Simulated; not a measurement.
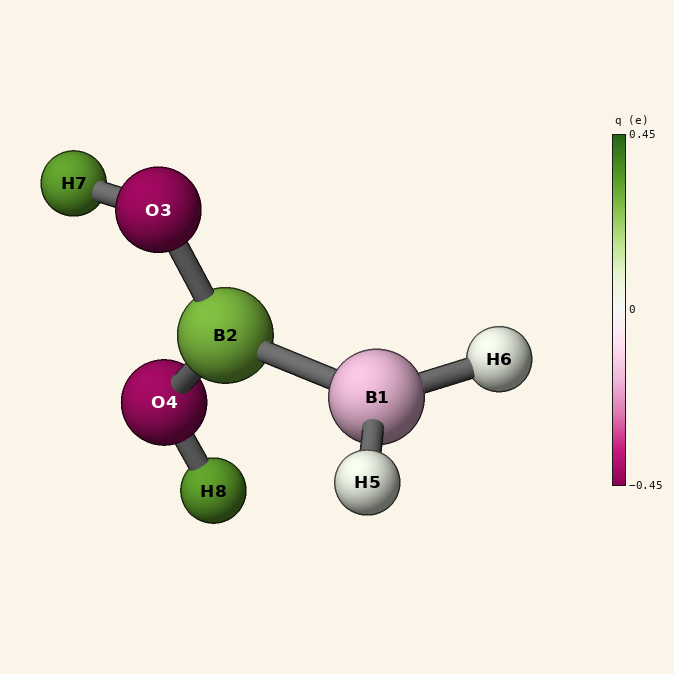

Atoms are coloured by their Mulliken charges. Computed geometry: PBE0-D4/def2-TZVP optimisation. No frequency run is at hand to confirm it as a minimum. Level of theory: RKS PBE0-D4/def2-TZVP.

List the Mulliken charges.

| atom | value (e) |
| --- | --- |
| B1 | −0.16 |
| B2 | 0.27 |
| O3 | −0.42 |
| O4 | −0.41 |
| H5 | 0.03 |
| H6 | 0.03 |
| H7 | 0.32 |
| H8 | 0.33 |

Mulliken values depend strongly on the basis set and can even reverse the polarity of a bond.

The PBE0-D4/def2-TZVP relaxation behind this (8 atoms in its input) took 21 s on 2 threads of Arm Neoverse V1. The host was shared, so the time is rough. The program was a development build.
